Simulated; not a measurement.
# Bi2Te3 (012): surface energy and levels, part 2 of 2

Aim: for Bi2Te3, compute energy, relaxation and work function or band edges of the (012) face.

DFT PBE+D3(BJ), scalar-relativistic, plane waves, PAW.

### 5 Relaxing the (012) slab

Contents of input.yaml:

```yaml
crystal:
  lattice:
    - [4.3877681534, 0.0, 0.0]
    - [0.0, 10.4142955583, 0.0]
    - [0.0, 0.0, 25.4592960055]
  atoms:
    - { symbol: Te, position: [0.5, 0.3201156993, 0.2945878786] }
    - { symbol: Bi, position: [0.0, 0.1293065859, 0.3263060329] }
    - { symbol: Te, position: [0.5, 0.911244035, 0.3552284104] }
    - { symbol: Bi, position: [0.0, 0.6931814841, 0.3841507879] }
    - { symbol: Te, position: [0.5, 0.5023723707, 0.4158689422] }
    - { symbol: Te, position: [0.0, 0.2313597344, 0.4393594682] }
    - { symbol: Bi, position: [0.5, 0.040550621, 0.4710776225] }
    - { symbol: Te, position: [0.0, 0.8224880701, 0.5] }
    - { symbol: Bi, position: [0.5, 0.6044255192, 0.5289223775] }
    - { symbol: Te, position: [0.0, 0.4136164057, 0.5606405318] }
    - { symbol: Te, position: [0.5, 0.1426037694, 0.5841310578] }
    - { symbol: Bi, position: [0.0, 0.951794656, 0.6158492121] }
    - { symbol: Te, position: [0.5, 0.7337321051, 0.6447715896] }
    - { symbol: Bi, position: [0.0, 0.5156695542, 0.6736939671] }
    - { symbol: Te, position: [0.5, 0.3248604408, 0.7054121214] }
basis:
  ecutwfc: 420
kpoints:
  mp_grid: { grid: [8, 4, 1] }
hamiltonian:
  xc: pbe
  dispersion: d3bj
scf:
  occupations: { method: gaussian, width: 0.05 }
output:
  forces: true
  eigenvalues: true
  write_density: true
  write_potential: true
  elf: true
  volumetric_format: npy
relax:
  adjacent_minimum: "off"
  f_tol: 0.02
  max_steps: 60
efield:
  axis: 3
  dipole_correction: true
  ramp_width: 0.04
```

Command:

```console
$ dft run input.yaml --threads 8 --pin off --max-ram 15360MiB --backend cpu --events-out ev --progress --plain --runs-dir out
```

What it wrote:

```text
Warning: RAYON_NUM_THREADS=8 ignored (pool sized by the plan → 8); use --threads N
Engine: dft, x86_64-unknown-linux-gnu
Pseudopotentials: kind: paw
Pseudopotential: Te, paw, valence charge 16, recommended cutoff 420 eV (normal), Te.paw
Pseudopotential: Bi, paw, valence charge 15, recommended cutoff 420 eV (normal), Bi.paw
Functional definition: PBE
  parameter kappa = 0.804
  parameter beta = 0.06672455060314922
  exchange = pbe_x(kappa = kappa, mu = beta*pi^2/3)
  correlation = pbe_c(beta = beta)
Crystal: 15 atoms, lattice volume = 1163.376 Å³
Basis set: ecut = 420 eV, 22749 PW (Γ), exchange–correlation on 60×144×360 points (8 copies of the dense FFT grid, shifted against one another)
Bands: 141, of which v1, the nominal top of the filled ones, is band 117 counted from 1 (116 counted from 0)
Symmetry: 2 space group operations
k-points: 15 of 32 (time reversal used)
Non-local potential: Te, projectors of the file, l = 0: 2, l = 1: 2, l = 2: 2, l = 3: 2
Non-local potential: Bi, projectors of the file, l = 0: 2, l = 1: 2, l = 2: 2, l = 3: 2
PAW form: soft (Blöchl's): semilocal exchange-correlation on the pseudo side does not see the compensation charge
PAW one-centre angular grid: Te, 590 points (default); XC on 64 Gauss nodes
PAW one-centre angular grid: Bi, 590 points (default); XC on 64 Gauss nodes
Initial density: superposition of atomic densities (neutral atoms: chi_scale 0, normalization atom), corrected by the library's trained network
Initial wavefunctions: pseudopotential atomic-orbital guess
Functional: x = pbe(κ = 0.804, μ = 0.2195149727645171), c = pbe(β = 0.06672455060314922)
SCF iter   1: F=—  HF=-137205.447483 eV  |F-HF|=—  |Δ(HF+E_count)|=         —  Δρ=1.35e-3  dr2=6.67e-2  ethr=1.77e-3  p=0.000 e·Å  D=4.04e-12 V/Å  ΔV_dip=-0.00 eV  dr2_dipole=3.96e-9  V_vac-E_F(+/−)=4.95/4.95 eV  ⟨swp⟩=7.7  Hψ=9102  notcnv=0  defer=116
efield: sawtooth ramp at fractional position 0.9800 (placed from the atoms, in the widest stretch of the axis that holds none; the zero of the levels goes with the place), width 0.0400; the density the first Hamiltonian is built on has a dipole p = 0.000 e·Å; the dipole correction subtracts the counter field D = 4.04e-12 V/Å, which shifts the + side's vacuum level by -0.00 eV against the − side's; the planar-averaged density in the ramp window peaks in size at 1.7e-6 e/Å³
preconditioner: auto → LDOS  [metal: Δε(μ)=0.020 eV  Ē_g=8.103 eV  σ=0.050 eV  W_gap=0.22  n_scr=192 (ndim 8)  ℏωp=10.0 eV  f_vac=0.526  D(μ)=6.14/eV (n_scr^D=20)  β→1.0]
SCF iter   2: F=—  HF=-137205.460787 eV  |F-HF|=—  |Δ(HF+E_count)|=   1.33e-2  Δρ=1.25e-3  dr2=1.38e-1  ethr=2.85e-5  p=0.000 e·Å  D=1.03e-5 V/Å  ΔV_dip=-0.00 eV  dr2_dipole=6.29e-9  V_vac-E_F(+/−)=4.94/4.94 eV  ⟨swp⟩=3.0  Hψ=4304  notcnv=0  defer=274
SCF iter   3: F=—  HF=-137205.444519 eV  |F-HF|=—  |Δ(HF+E_count)|=   1.63e-2  Δρ=4.54e-4  dr2=1.86e-2  ethr=2.85e-5  p=0.000 e·Å  D=5.37e-6 V/Å  ΔV_dip=-0.00 eV  dr2_dipole=4.91e-9  V_vac-E_F(+/−)=4.93/4.93 eV  ⟨swp⟩=2.7  Hψ=3624  notcnv=0  defer=274
SCF iter   4: F=—  HF=-137205.442487 eV  |F-HF|=—  |Δ(HF+E_count)|=   2.03e-3  Δρ=1.80e-4  dr2=1.07e-3  ethr=7.96e-6  p=0.000 e·Å  D=2.34e-6 V/Å  ΔV_dip=-0.00 eV  dr2_dipole=1.51e-9  V_vac-E_F(+/−)=4.93/4.93 eV  ⟨swp⟩=2.0  Hψ=2736  notcnv=0  defer=274
SCF iter   5: F=—  HF=-137205.442108 eV  |F-HF|=—  |Δ(HF+E_count)|=   3.80e-4  Δρ=4.89e-5  dr2=6.90e-5  ethr=4.59e-7  p=0.000 e·Å  D=1.15e-6 V/Å  ΔV_dip=-0.00 eV  dr2_dipole=2.08e-10  V_vac-E_F(+/−)=4.93/4.93 eV  ⟨swp⟩=2.0  Hψ=3793  notcnv=0  defer=236
SCF iter   6: F=—  HF=-137205.442110 eV  |F-HF|=—  |Δ(HF+E_count)|=   2.23e-6  Δρ=2.08e-5  dr2=1.57e-5  ethr=2.95e-8  p=0.000 e·Å  D=4.87e-7 V/Å  ΔV_dip=-0.00 eV  dr2_dipole=1.26e-13  V_vac-E_F(+/−)=4.93/4.93 eV  ⟨swp⟩=2.0  Hψ=3523  notcnv=0  defer=236
SCF iter   7: F=-137205.442108 eV  HF=-137205.442111 eV  |F-HF|=3.33e-6  |Δ(HF+E_count)|=   1.39e-6  Δρ=8.19e-6  dr2=4.46e-6  ethr=4.27e-9  p=0.000 e·Å  D=1.41e-7 V/Å  ΔV_dip=-0.00 eV  dr2_dipole=1.20e-10  V_vac-E_F(+/−)=4.94/4.94 eV  ⟨swp⟩=23.3  Hψ=22860  notcnv=0
SCF 1 converged in 7 iterations: F = -137205.442108 eV  dr2 = 4.46e-6
  Residual-converged pass: ⟨swp⟩=1.0  Hψ=2175  notcnv=0  max |occ|·‖R‖ = 7.1e-9 eV (tolerance 1.0e-8 eV)  dr2=4.46e-6  dr2_onsite=4.40e-8  max |Δocc| = 1.1e-10
relax step   1: F+E_penalty+E_count = -137205.44210788 eV  Δ(F+E_penalty+E_count) = +0.000e0 eV  max|allowed force component| = 9.023e-1 eV/Å  Δτ_max = 0.0000 Å  (7 SCF iters, dr2 threshold 1.00e-5 eV, accepted)
[... 14 lines left out ...]
relax step   2: F+E_penalty+E_count = -137205.74297026 eV  Δ(F+E_penalty+E_count) = -3.009e-1 eV  max|allowed force component| = 3.243e-1 eV/Å  Δτ_max = 0.1939 Å  (8 SCF iters, dr2 threshold 5.09e-5 eV, accepted)
[... 13 lines left out ...]
relax step   3: F+E_penalty+E_count = -137205.79265901 eV  Δ(F+E_penalty+E_count) = -4.969e-2 eV  max|allowed force component| = 6.921e-2 eV/Å  Δτ_max = 0.1325 Å  (9 SCF iters, dr2 threshold 6.57e-6 eV, accepted)
[... 12 lines left out ...]
relax step   4: F+E_penalty+E_count = -137205.79534341 eV  Δ(F+E_penalty+E_count) = -2.684e-3 eV  max|allowed force component| = 1.782e-2 eV/Å  Δτ_max = 0.0312 Å  (9 SCF iters, accepted)
WARN: The output density's exchange-correlation potential varies sharply where the density is thin. Do not read a vacuum level from v_tot or v_xc, or from such a field of the output density. On a cell that repeats whose density bears no net charge and no dipole along the vacuum's axis use v_es (v_loc + v_h of the components); under efield.dipole_correction with no amplitude use v_es + v_field, which holds any external_charges[].barrier, or the levels of the report's work_function block, which leave it out; under a non-zero efield.amplitude the vacuum is tilted and has no level; on a cell that repeats and bears such a dipole with no correction it is tilted too, and efield.dipole_correction with no amplitude gives each side of its ramp a level where efield: is served; in a cell that repeats whose density bears a net charge (total_charge, or a fill off its count) it is curved and has none; of a slab under crystal.periodic whose density bears no net charge use v_es, which has a level on each side, short of where the two are joined; of another it falls or rises all the way out and has none; of a slab beside external_charges read slab_vacuum_level instead, which it has where they leave it neutral. The grid or the basis barely resolves most such structure, and the values can differ between equally converged runs; as a rule a tighter scf.convergence.dr2_threshold does not remove it. Where the density itself ripples (under the LDA too) a higher basis.ecutwfc lessens it. The files hold the spikes' plane waves up to the density's cutoff. Files: v_tot_of_output_density and the like, and their columns of v_z.tsv (output.write_potential); v_xc_of_output_density and the like, and their columns of v_comp_z.tsv (output.write_potential_components). Measured: with its Gaussian average of σ = 0.25 Å subtracted twice, the exchange-correlation potential is over 0.1 eV at 252 of the grid points where the equally averaged density (valence and model cores) is under 1e-3 e/Å³, and 0.342 eV at the most among them, at an averaged density of 9.4e-4 e/Å³. The input density's (outcome.potential() and, of a run that writes arrays, v_tot and v_xc) is over 0.1 eV, so measured, at 257 points of its own thin density, 0.342 eV at the most. See output.write_potential in the manual, Limitations
SCF converged after 9 iterations
Free energy (F): -137205.795343 eV
Harris-Foulkes:  -137205.795343 eV  (|F-HF|=9.91e-8)
Internal energy: -137205.787958 eV  (E = F + TS)
E sigma→0 (E₀):  -137205.791651 eV
Entropy (-TS):   -0.007386 eV (-0.492 meV/atom)
Fermi energy:    1.328207 eV
Dipole field:    D = 0.000001 V/Å  (p = 0.000004 e·Å, saw-weighted, corrected)
Work function:   Φ+ = 4.7826 eV   Φ− = 4.7826 eV
Levels:          The Fermi level and band energies are counted from a zero that moves with the ramp; work functions are not
--- Per-component energies (eV) ---
  E_band       = -4797.139925
  E_kinetic    = 3430.012116
  E_local      = -170458.241682  (includes V_loc(G=0)·N_el)
  E_nonlocal   = 573.370567
  E_hartree    = 84296.301038
  E_xc         = -2025.223182
  E_vxc        = -1799.876937  (∫ρ·V_xc dr)
  E_paw        = -105938.050413  (= ΣΔE_a)
  E_vpaw       = -5134.993877  (= ΣTr[D̂ρ^β])
  E_aug_tail   = -0.004260  (compensation charges beyond the density's cutoff)
  E_efield     = 0.000000  (sawtooth field / dipole correction)
  E_vefield    = -0.000000  (∫n·V_field dr)
  E_ewald      = 52921.282337
  E_disp       = -5.234478  (pairwise vdW)
  E_smearing   = -0.007386  (= −TS)
  E_closure    = -0.000000  (closes the sum)
  Σ components = -137205.795343   (vs F -137205.795343, Δ=0.00e0)
--- Forces (eV/Å), atoms counted from 1 ---
  atom   1  Te     0.00000000     0.00552453     0.01036789
  atom   2  Bi     0.00000000    -0.00398219     0.00098854
  atom   3  Te     0.00000000    -0.01110610    -0.00029369
  atom   4  Bi     0.00000000     0.01781870    -0.00730611
  atom   5  Te     0.00000000    -0.00922547    -0.00143320
  atom   6  Te     0.00000000     0.00868937    -0.01012966
  atom   7  Bi     0.00000000    -0.01473961    -0.00173019
  atom   8  Te     0.00000000     0.00000103    -0.00000221
  atom   9  Bi     0.00000000     0.01474376     0.00174655
  atom  10  Te     0.00000000    -0.00869189     0.01012838
  atom  11  Te     0.00000000     0.00923987     0.00142177
  atom  12  Bi     0.00000000    -0.01782462     0.00731326
  atom  13  Te     0.00000000     0.01108742     0.00029093
  atom  14  Bi     0.00000000     0.00398655    -0.00098668
  atom  15  Te     0.00000000    -0.00552121    -0.01037480
  max |Σ_I F_I| component: 7.85e-7 eV/Å
--- Band table (eV; the first three rows and the last of 15) ---
  k-point 0: bands = ["-35.5900", "-35.5627", "-35.5397", "-35.4959", "-35.4875", "-35.4790", "-35.4786", "-35.4781", "-35.4766", "-35.4537", "-35.4536", "-35.4530", "-35.4513", "-35.4512", "-35.4485", "-35.1852", "-35.1852", "-35.1666", "-35.1666", "-35.1639", "-35.1639", "-35.1169", "-35.1169", "-35.1137", "-35.1137", "-34.9288", "-34.9288", "-34.9233", "-34.9233", "-34.9102", "-34.9102", "-34.9049", "-34.9049", "-34.9011", "-34.9011", "-34.8841", "-34.8841", "-34.8812", "-34.8812", "-34.8196", "-34.8196", "-34.7932", "-34.7932", "-34.7774", "-34.7774", "-21.8339", "-21.8322", "-21.8307", "-21.8298", "-21.8086", "-21.8072", "-21.8007", "-21.8004", "-21.7974", "-21.7974", "-21.7231", "-21.7231", "-21.6961", "-21.6961", "-21.6916", "-21.6916", "-21.6863", "-21.6861", "-21.6817", "-21.6817", "-21.6780", "-21.6780", "-21.6664", "-21.6663", "-21.6643", "-21.6641", "-21.6585", "-21.6584", "-21.6571", "-21.6570", "-11.8197", "-11.2854", "-10.8559", "-10.8449", "-10.3268", "-10.3194", "-9.7833", "-9.4508", "-9.3766", "-8.3588", "-8.3032", "-7.7287", "-7.5735", "-7.1816", "-7.0294", "-3.1033", "-2.9973", "-2.4467", "-1.8300", "-1.6535", "-1.6093", "-1.2370", "-1.1631", "-1.0222", "-0.9149", "-0.7725", "-0.7154", "-0.6797", "-0.4336", "-0.3839", "-0.3020", "-0.2801", "-0.2021", "0.0169", "0.1157", "0.1530", "0.3770", "0.3845", "0.4451", "0.5630", "0.6157", "1.3588", "1.7715", "2.0474", "2.2900", "2.6192", "2.7574", "2.9248", "3.3663", "3.3858", "3.3990", "3.5271", "3.5425", "3.6520", "3.7742", "3.8621", "4.1317", "4.1329", "4.2779", "4.7686", "5.4143", "5.4595", "5.5552", "5.7421", "6.2577", "6.4842"]
[... 3 lines left out ...]
--- Relaxed structure (4 steps of the walk, 4 accepted, 0 SCFs on fresh bases) ---
  F+E_penalty+E_count = -137205.79534341 eV   max|allowed force component| = 1.782e-2 eV/Å
  atoms:
    - { symbol: Te, position: [0.5, 0.336630268894007, 0.29761152706799004] }
    - { symbol: Bi, position: [0.0, 0.15860706340042044, 0.3281468402995761] }
    - { symbol: Te, position: [0.5, 0.9183196823389457, 0.35653373627755214] }
    - { symbol: Bi, position: [0.0, 0.7098936961217152, 0.3880232777517694] }
    - { symbol: Te, position: [0.5, 0.5134108615726369, 0.415658390657576] }
    - { symbol: Te, position: [0.0, 0.23821943264444223, 0.4405329206477674] }
    - { symbol: Bi, position: [0.5, 0.04321233766887193, 0.4675170828225271] }
    - { symbol: Te, position: [0.0, 0.8224879685316474, 0.4999999353764461] }
    - { symbol: Bi, position: [0.5, 0.6017637157415104, 0.5324828617639509] }
    - { symbol: Te, position: [0.0, 0.40675668263704634, 0.5594671219809462] }
    - { symbol: Te, position: [0.5, 0.1315650874246811, 0.5843416858812368] }
    - { symbol: Bi, position: [0.0, 0.9350824592468236, 0.611976578526167] }
    - { symbol: Te, position: [0.5, 0.7266568174488247, 0.6434662592058733] }
    - { symbol: Bi, position: [0.0, 0.4863690953484344, 0.6718531823554534] }
    - { symbol: Te, position: [0.5, 0.30834588187999307, 0.7023885993851688] }
```

Wall time 3.7 min (8 threads of Intel Xeon at 2.70GHz, shared host); peak memory 6.2 GiB.

Step by step:

| step | energy from step 1 (eV/cell) | largest force component (eV/Å) |
| --- | --- | --- |
| 1 | 0.0000 | 0.9023 |
| 2 | -0.3009 | 0.3243 |
| 3 | -0.3506 | 0.0692 |
| 4 | -0.3532 | 0.0178 |

Step 1 is the start.

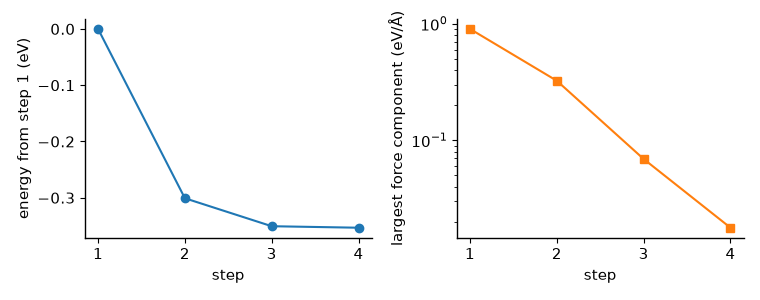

Energy and largest force along the relaxation.

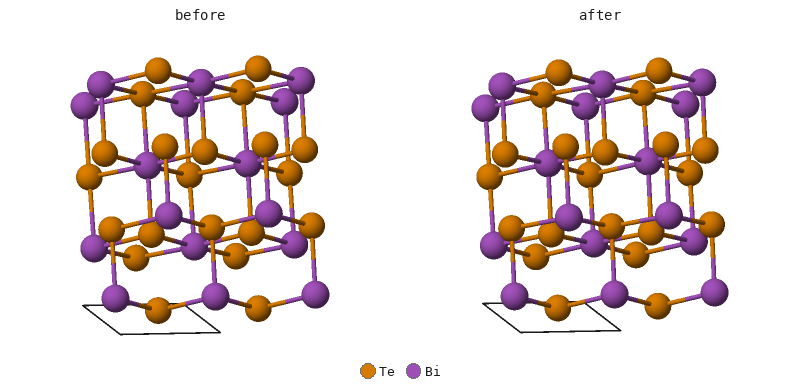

Before and after, at one scale.

From the log: work function 4.78 eV.

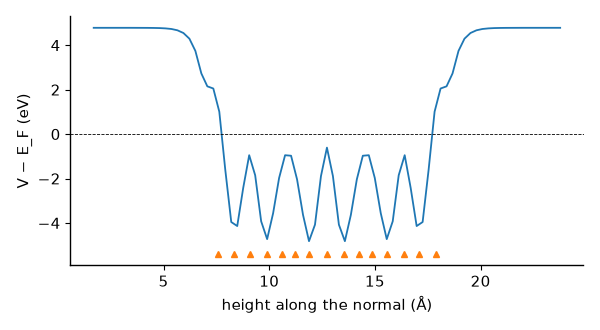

Plane-averaged electrostatic potential energy of an electron across the slab, counted from the Fermi level; triangles mark the atomic planes. The flat parts are the vacuum levels.

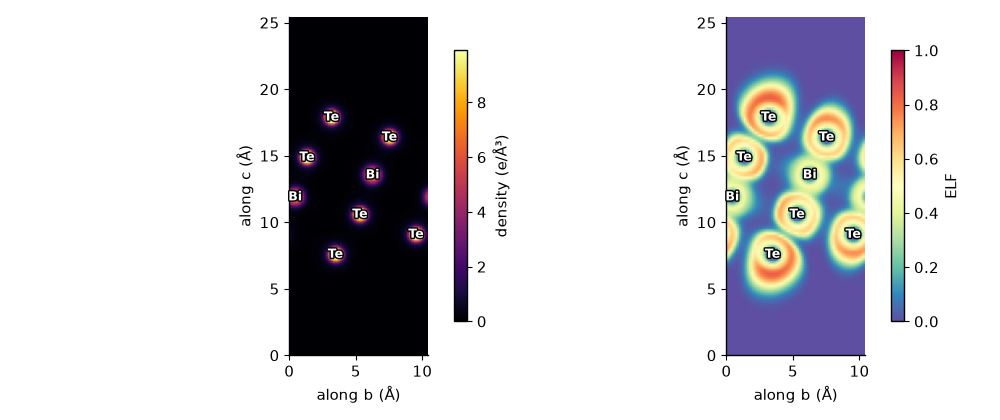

Density (left) and ELF (right) in a lattice plane of the grid's cell (edges 10.41 and 25.46 Å, at 0.500 of the third edge), which holds Te and Bi. Only atoms in the plane are labelled; the density scale stops at 9.90 e/Å³. Both are smooth fields of the valence electrons: close to the nuclei they are not physical.

Maxima of ELF outside the ion cores: 0.83 beside Te, off the lines to its neighbours, 1.4 Å from Te; 0.70 on the Te–Bi line, 1.3 Å from Te; 0.59 beside Bi, off the lines to its neighbours, 1.5 Å from Bi.

### 6 Surface energy and levels of (012)

The surface energy is (E_slab − N·E_bulk) / 2A, with N = 15 atoms and A = 45.70 Å².

|  | as cut | relaxed |
| --- | --- | --- |
| surface energy, mean of both faces | 0.63 J/m² | 0.57 J/m² |
| gap of the slab on the mesh | none (metal or semimetal) | none (metal or semimetal) |
| work function | 4.94 eV | 4.78 eV |
| bulk valence top under the vacuum level | 4.84 eV | n/a |
| bulk conduction bottom under the vacuum level | 4.57 eV | n/a |
| dipole along +c (e·Å/cell) | 0.000 | 0.000 |

The bulk's band edges are placed through the mean potential in the slab's middle.

Spacings of the planes, from the bottom up:

| plane | atoms | spacing to the next, as cut (Å) | relaxed (Å) | change (%) | rumpling (Å) |
| --- | --- | --- | --- | --- | --- |
| 1 | Te | 0.808 | 0.777 | -3.7 | 0.000 |
| 2 | Bi | 0.736 | 0.723 | -1.9 | 0.000 |
| 3 | Te | 0.736 | 0.802 | +8.9 | 0.000 |
| 4 | Bi | 0.808 | 0.704 | -12.9 | 0.000 |
| 5 | Te | 0.598 | 0.633 | +5.9 | 0.000 |
| 6 | Te | 0.808 | 0.687 | -14.9 | 0.000 |
| 7 | Bi | 0.736 | 0.827 | +12.3 | 0.000 |
| 8 | Te | 0.736 | 0.827 | +12.3 | 0.000 |
| 9 | Bi | 0.808 | 0.687 | -14.9 | 0.000 |
| 10 | Te | 0.598 | 0.633 | +5.9 | 0.000 |
| 11 | Te | 0.808 | 0.704 | -12.9 | 0.000 |
| 12 | Bi | 0.736 | 0.802 | +8.9 | 0.000 |
| 13 | Te | 0.736 | 0.723 | -1.9 | 0.000 |
| 14 | Bi | 0.808 | 0.777 | -3.7 | 0.000 |
| 15 | Te |  |  |  | 0.000 |

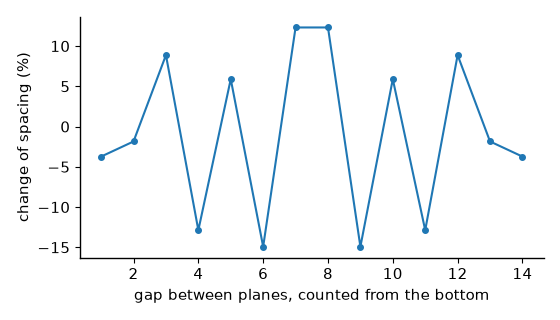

Change of each interlayer spacing on relaxation.

### 7 Results

This closing draws on all 2 parts.

| quantity | value |
| --- | --- |
| surface energy, (012), cut with Te on top | 0.57 J/m² |
| work function, (012), cut with Te on top | 4.78 eV |

The outermost spacing at the top of (012) contracts by 3.7 %, and relaxation gains 0.062 J/m² a face. Another spacing, gap 6 from the bottom, changes more, by -14.9 %. Inner planes relax by over 3 % too, so the slab is too thin to hold a bulk-like region. These runs have no spin-orbit coupling; with Bi, Te it would split and shift bands.
